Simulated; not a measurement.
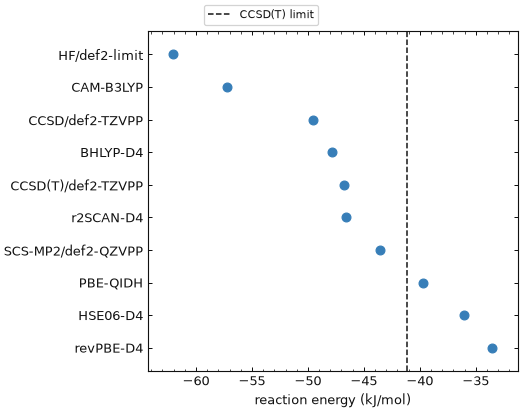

Electronic reaction energy of SiHICl₂ (Cl[SiH](Cl)I) + HF (F) → SiHIClF (F[SiH](Cl)I) + HCl (Cl) (SMILES in brackets) at several levels (functionals in def2-TZVPP unless a basis is named), isolated molecules at PBE0-D4 triple-zeta geometries, minima by their frequencies, no zero-point or thermal terms. The line is frozen-core CCSD(T) at the basis limit (MP2 extrapolated from triple and quadruple zeta, plus CCSD(T) less MP2 in a smaller set). PBE-QIDH holds a correlation term that converges slowly with the basis, so part of the distance to the limit is basis error. No dispersion term is added to CAM-B3LYP and PBE-QIDH. The distance of CCSD/def2-TZVPP, CCSD(T)/def2-TZVPP and SCS-MP2/def2-QZVPP to the limit includes basis error. Core potentials past Kr. The limit lies 5.6 kJ/mol from CCSD(T)/def2-TZVPP, so the line itself is uncertain by a part of that.

What do zero-point energy and temperature add?

Answer. Zero-point change −3.7 kJ/mol; at 298.15 K and 1 bar the CCSD(T) limit plus thermal terms gives an enthalpy of reaction of −45.7 and a free energy of −46.1 kJ/mol (harmonic PBE0-D4 modes, ideal gas).

What range do the values span, the line included?

Answer. From −62.0 kJ/mol (HF/def2-limit) to −33.5 kJ/mol (revPBE-D4).

Known limits of this run: outer-core shells are correlated without core-valence functions, which makes the correlated values less sure; spin-orbit coupling is left out, and with I it can shift these values.
